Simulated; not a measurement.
Run report: BCl3F, geometry relaxation

The run: geometry relaxation of BCl3F, multiplicity 2. Method and program: UKS PBE0-D4/def2-SVP.

The input holds or restrains some coordinates. It belongs to a series of runs on one base structure; here: pulled along the bonds that form and break, towards end B. Figures and captions count atoms from 1; the log counts them from 0 in places.

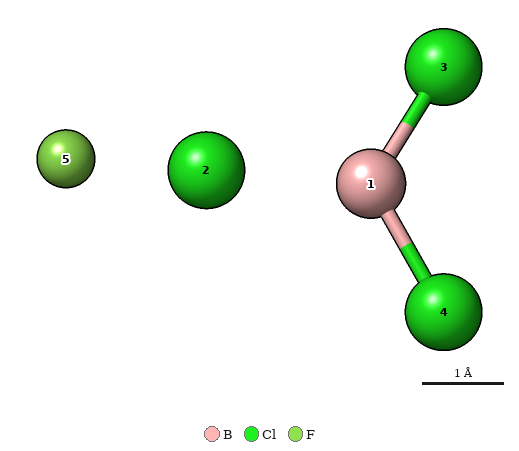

The structure as given in the input (ball-and-stick view, seen at a tilt; atoms are numbered from 1 in the order of the input). Bond lengths as drawn: B–Cl 1.86 Å.

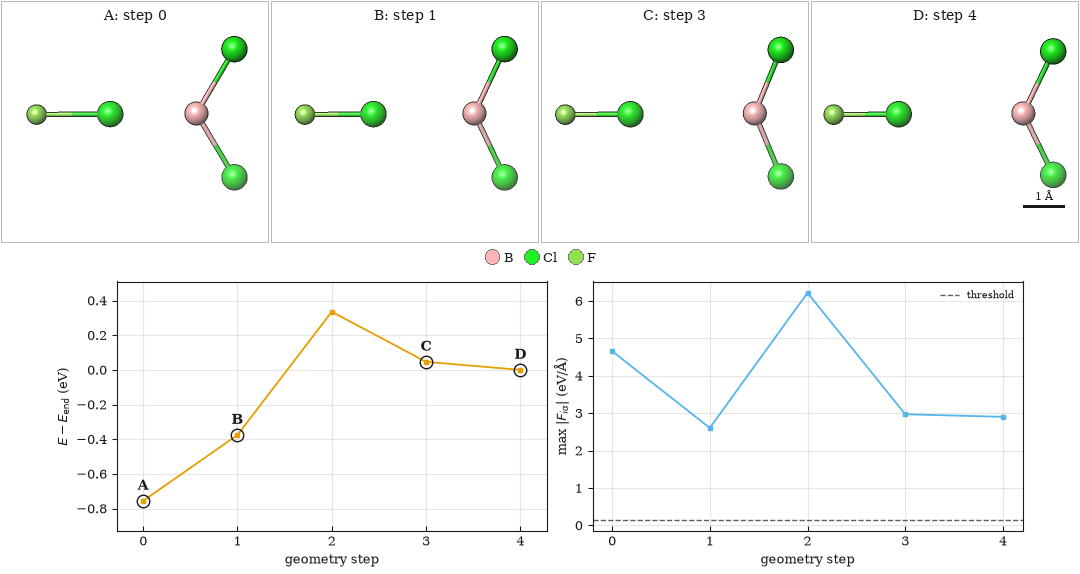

Frames of the restrained relaxation (ball-and-stick view, seen at a tilt) above the curves, on which the letters mark them (the first geometry is step 0 here and step 1 in the log).

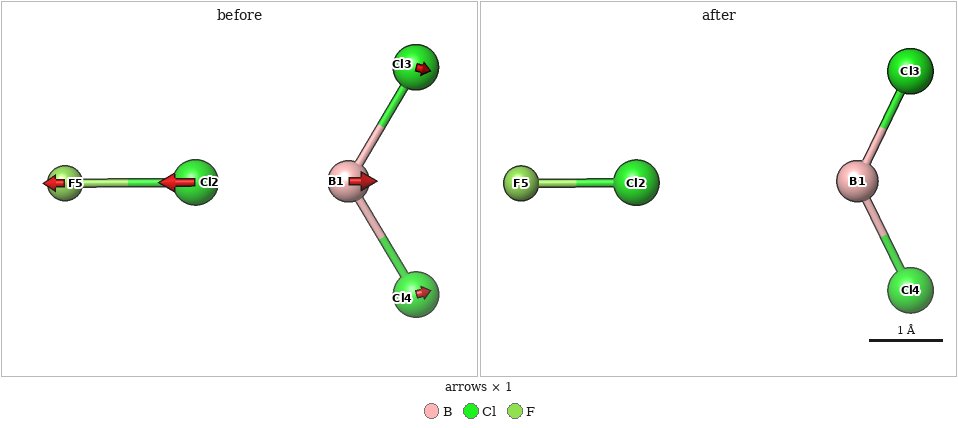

Before (left) and after (right) the restrained relaxation, at one scale (ball-and-stick view, seen at a tilt). The red arrows give the displacements, at true length. Cl2 moves most after the best rigid fit: 0.53 Å. Largest moves by element: Cl 0.53 Å, B 0.41 Å, F 0.32 Å. Among the contacts that change: Cl2–F5 1.800 → 1.589 Å, B1–Cl3 1.860 → 1.717 Å. Among the angles that change: Cl3–B1–Cl4 120.0° → 129.5°. Over 4 geometry steps the energy rises by 0.755 eV. Largest force component: 4.7 eV/Å at the start, 2.9 eV/Å at the end. (Atoms are counted from 1 in the order of the input.)

The input and output of the run follow.

The input
```yaml
crystal:
  periodic: [false, false, false]
  atoms:
    - { symbol: B, position_ang: [0.0, 0.0, 0.0] }
    - { symbol: Cl, position_ang: [0.0, 0.0, 2.11] }
    - { symbol: Cl, position_ang: [1.6108, 0.0, -0.93] }
    - { symbol: Cl, position_ang: [-1.6108, 0.0, -0.93] }
    - { symbol: F, position_ang: [0.0, 0.0, 3.91] }
magnetization:
  spin_polarized: true
  initial_magnetization: 1
basis:
  gaussian: { orbitals: def2-SVP }
hamiltonian:
  xc: pbe0
  dispersion: d4
relax:
  f_tol: 0.15
  max_steps: 25
  restrain:
    - { distance: [1, 4], at: 1.5, k: 30.0 }
    - { distance: [0, 1], at: 3.06, k: 30.0 }
```

Command:
```bash
dft run input.yaml --threads 2 --pin off --max-ram 3072MiB --backend cpu --events-out ev --progress --plain --runs-dir out
```

Log
```
The last accepted step is kept in [file] (removed where the run ends without a failure and the disk answers)
Engine: dft, aarch64-unknown-linux-gnu
Functional definition: PBE0
  parameter a = 0.25
  parameter kappa = 0.804
  parameter beta = 0.06672455060314922
  exchange = (1 - a)*pbe_x(kappa = kappa, mu = beta*pi^2/3) + a*exact_x
  correlation = pbe_c(beta = beta)
819 factors; integrals over basis functions are off by at most 2.9e-4 eV
mean field evaluation 1: about -40926.7830 eV, gradient 2.2e1 eV
mean field evaluation 2: about -40857.6607 eV, gradient 1.3e2 eV
mean field evaluation 4: about -40929.0155 eV, gradient 4.0e0 eV
mean field evaluation 8: about -40929.1636 eV, gradient 3.9e-1 eV
mean field evaluation 16: about -40929.1654 eV, gradient 3.8e-4 eV
mean field -40929.16536298 eV, -1504.1190843049 hartree, gradient 3.8e-5 eV, S^2 0.765914; 2 other end points of the search recorded, 0 dependent functions left out
the calculation of the forces begins
reference -40929.16538005 eV, -1504.1190849320 hartree; 33, 32 occupied and 49, 50 virtual orbitals, 819 factors
relax step   1: F+E_penalty+E_count = -40929.28929972 eV  Δ(F+E_penalty+E_count) = +0.000e0 eV  max|allowed force component| = 4.660e0 eV/Å  E_restraint = 14.88750000 eV  max|allowed force component, restraints' pulls added| = 3.284e1 eV/Å  Δτ_max = 0.0000 Å  (51 SCF iters, accepted)
  distance Cl 1 - F 4 = 1.8000 Å
  distance B 0 - Cl 1 = 2.1100 Å
these checks for a lower state are left out or cut short: starts, cluster_reference, orbital_swaps, neighbouring_geometries, increment
819 factors; integrals over basis functions are off by at most 3.8e-4 eV
mean field evaluation 32: about -40928.7846 eV, gradient 5.7e-4 eV
mean field -40928.78455706 eV, -1504.1050899454 hartree, gradient 1.9e-5 eV, S^2 0.761411; 0 other end points of the search recorded, 0 dependent functions left out
the calculation of the forces begins
reference -40928.78457460 eV, -1504.1050905900 hartree; 33, 32 occupied and 49, 50 virtual orbitals, 819 factors
relax step   2: F+E_penalty+E_count = -40928.90945530 eV  Δ(F+E_penalty+E_count) = +3.798e-1 eV  max|allowed force component| = 2.605e0 eV/Å  E_restraint = 5.71768218 eV  max|allowed force component, restraints' pulls added| = 2.047e1 eV/Å  Δτ_max = 0.1949 Å  (42 SCF iters, accepted)
  distance Cl 1 - F 4 = 1.6780 Å
  distance B 0 - Cl 1 = 2.4688 Å
these checks for a lower state are left out or cut short: starts, cluster_reference, orbital_swaps, neighbouring_geometries, increment
819 factors; integrals over basis functions are off by at most 4.6e-4 eV
mean field -40928.07873985 eV, -1504.0791516413 hartree, gradient 1.1e-5 eV, S^2 0.753507; 0 other end points of the search recorded, 0 dependent functions left out
the calculation of the forces begins
reference -40928.07875888 eV, -1504.0791523405 hartree; 33, 32 occupied and 49, 50 virtual orbitals, 819 factors
relax step   3: F+E_penalty+E_count = -40928.19873661 eV  Δ(F+E_penalty+E_count) = +7.107e-1 eV  max|allowed force component| = 6.218e0 eV/Å  E_restraint = 0.64558646 eV  max|allowed force component, restraints' pulls added| = 5.122e0 eV/Å  Δτ_max = 0.1951 Å  (42 SCF iters, accepted)
  distance Cl 1 - F 4 = 1.5261 Å
  distance B 0 - Cl 1 = 2.8542 Å
these checks for a lower state are left out or cut short: starts, cluster_reference, orbital_swaps, neighbouring_geometries, increment
819 factors; integrals over basis functions are off by at most 4.2e-4 eV
mean field -40928.37438728 eV, -1504.0900164841 hartree, gradient 1.8e-5 eV, S^2 0.753669; 0 other end points of the search recorded, 0 dependent functions left out
the calculation of the forces begins
reference -40928.37440664 eV, -1504.0900171953 hartree; 33, 32 occupied and 49, 50 virtual orbitals, 819 factors
relax step   4: F+E_penalty+E_count = -40928.48745776 eV  Δ(F+E_penalty+E_count) = -2.887e-1 eV  max|allowed force component| = 2.971e0 eV/Å  E_restraint = 0.13061754 eV  max|allowed force component, restraints' pulls added| = 5.120e-1 eV/Å  Δτ_max = 0.1953 Å  (38 SCF iters, accepted)
  distance Cl 1 - F 4 = 1.5916 Å
  distance B 0 - Cl 1 = 3.0424 Å
these checks for a lower state are left out or cut short: starts, cluster_reference, orbital_swaps, neighbouring_geometries, increment
819 factors; integrals over basis functions are off by at most 4.2e-4 eV
mean field -40928.42223511 eV, -1504.0917748592 hartree, gradient 1.4e-5 eV, S^2 0.753647; 0 other end points of the search recorded, 0 dependent functions left out
the calculation of the forces begins
reference -40928.42225452 eV, -1504.0917755727 hartree; 33, 32 occupied and 49, 50 virtual orbitals, 819 factors
relax step   5: F+E_penalty+E_count = -40928.53402783 eV  Δ(F+E_penalty+E_count) = -4.657e-2 eV  max|allowed force component| = 2.901e0 eV/Å  E_restraint = 0.12203890 eV  max|allowed force component, restraints' pulls added| = 1.394e-1 eV/Å  Δτ_max = 0.0704 Å  (37 SCF iters, accepted)
  distance Cl 1 - F 4 = 1.5894 Å
  distance B 0 - Cl 1 = 3.0480 Å
819 factors; integrals over basis functions are off by at most 4.2e-4 eV
mean field evaluation 64: about -40927.2658 eV, gradient 1.6e1 eV
mean field -40928.42223511 eV, -1504.0917748592 hartree, gradient 1.4e-5 eV, S^2 0.753647; 1 other end points of the search recorded, 0 dependent functions left out
the calculation of the forces begins
reference -40928.42225452 eV, -1504.0917755727 hartree; 33, 32 occupied and 49, 50 virtual orbitals, 819 factors
Total energy: -40928.53404724 eV, -1504.0958838793 hartree
Atom 0 at    -0.000000     0.000000    -0.412049 Å, force    -0.000000    -0.000000     0.476730 eV/Å
Atom 1 at     0.000000    -0.000000     2.635998 Å, force    -0.000000     0.000000    -2.901329 eV/Å
Atom 2 at     1.552872    -0.000000    -1.144675 Å, force    -0.109635    -0.000000    -0.072700 eV/Å
Atom 3 at    -1.552872    -0.000000    -1.144675 Å, force     0.109635     0.000000    -0.072700 eV/Å
Atom 4 at    -0.000000    -0.000000     4.225402 Å, force     0.000000    -0.000000     2.569999 eV/Å
Dipole moment:     0.000000    -0.000000    -0.559791 e Å
```

Trajectory as extended XYZ (Å, eV, eV/Å), 5 frames, from step=1 to step=5
```
5
Properties=species:S:1:pos:R:3:forces:R:3 step=1 energy=-40929.28930
B     0.0000    0.0000    0.0000    0.0000   0.0000  -0.9235
Cl    0.0000    0.0000    2.1100    0.0000   0.0000  -4.6604
Cl    1.6108    0.0000   -0.9300   -2.4988   0.0000   1.6981
Cl   -1.6108    0.0000   -0.9300    2.4988   0.0000   1.6981
F     0.0000    0.0000    3.9100    0.0000   0.0000   2.1877
5
Properties=species:S:1:pos:R:3:forces:R:3 step=2 energy=-40928.90946
B     0.0000    0.0000   -0.1949    0.0000   0.0000  -0.2425
Cl    0.0000    0.0000    2.2739    0.0000   0.0000  -2.6049
Cl    1.6129    0.0000   -0.9355   -1.6276   0.0000   0.6049
Cl   -1.6129    0.0000   -0.9355    1.6276   0.0000   0.6049
F     0.0000    0.0000    3.9520    0.0000   0.0000   1.6376
5
Properties=species:S:1:pos:R:3:forces:R:3 step=3 energy=-40928.19874
B     0.0000    0.0000   -0.3900    0.0000   0.0000   1.7443
Cl    0.0000    0.0000    2.4642    0.0000   0.0000  -6.2175
Cl    1.5986    0.0000   -0.9522    0.1761   0.0000  -0.7163
Cl   -1.5986    0.0000   -0.9522   -0.1761   0.0000  -0.7163
F     0.0000    0.0000    3.9903    0.0000   0.0000   5.9058
5
Properties=species:S:1:pos:R:3:forces:R:3 step=4 energy=-40928.48746
B     0.0000    0.0000   -0.4484    0.0000   0.0000   1.0410
Cl    0.0000    0.0000    2.5939    0.0000   0.0000  -2.9710
Cl    1.5912    0.0000   -1.0856   -0.2603   0.0000  -0.3405
Cl   -1.5912    0.0000   -1.0856    0.2603   0.0000  -0.3405
F     0.0000    0.0000    4.1856    0.0000   0.0000   2.6111
5
Properties=species:S:1:pos:R:3:forces:R:3 step=5 energy=-40928.53403
B     0.0000    0.0000   -0.4120    0.0000   0.0000   0.4767
Cl    0.0000    0.0000    2.6360    0.0000   0.0000  -2.9013
Cl    1.5529    0.0000   -1.1447   -0.1096   0.0000  -0.0727
Cl   -1.5529    0.0000   -1.1447    0.1096   0.0000  -0.0727
F     0.0000    0.0000    4.2254    0.0000   0.0000   2.5700
```

Summary

```json
{"quantity": "outcome", "value": "converged under the restraints of the input"}
{"quantity": "total energy", "value": "−40928.5340 eV"}
{"quantity": "mean-field energy", "value": "−40928.4223 eV"}
{"quantity": "⟨S²⟩", "value": "0.754"}
{"quantity": "largest force (length of the vector) at the end, held atoms and coordinates included", "value": "2.901 eV/Å"}
{"quantity": "hardware", "value": "2 threads of Arm Neoverse V2, 24 GiB of memory available, shared host"}
{"quantity": "wall time", "value": "15 s (CPU time 29 s)"}
{"quantity": "peak memory", "value": "0.26 GiB"}
```
